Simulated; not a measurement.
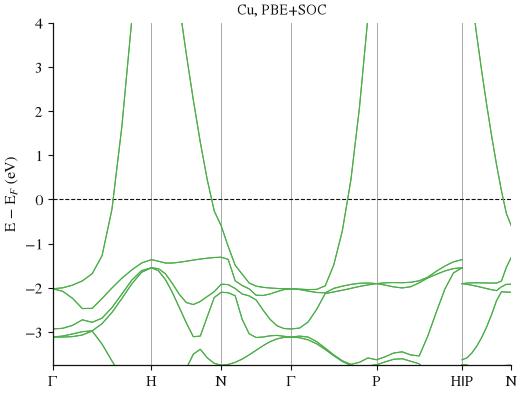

Band structure. Energies are counted from the Fermi level.

Structure: Cu, space group Im-3m (No. 229), 1 atom in the cell, bcc type; a = 2.50 Å, b = 2.50 Å, c = 2.50 Å, α = 109.47°, β = 109.47°, γ = 109.47°.

Level of theory: DFT PBE, spin-orbit coupling, plane waves, PAW, 20×20×20 k mesh, 600 eV cutoff.

**Metal, semiconductor or insulator?**

A metal: 2 spinor bands cross the Fermi level along this path (the two partners of a degenerate pair count as two).

**On which lines of the path do bands cross the Fermi level?**

Bands cross the Fermi level on Γ–H, H–N, Γ–P and P–N, and not on N–Γ and P–H.

Run time: the PBE single point with spin-orbit coupling behind this needed 37 s (wall time) on 4 threads (processor not recorded). The program was a development build.
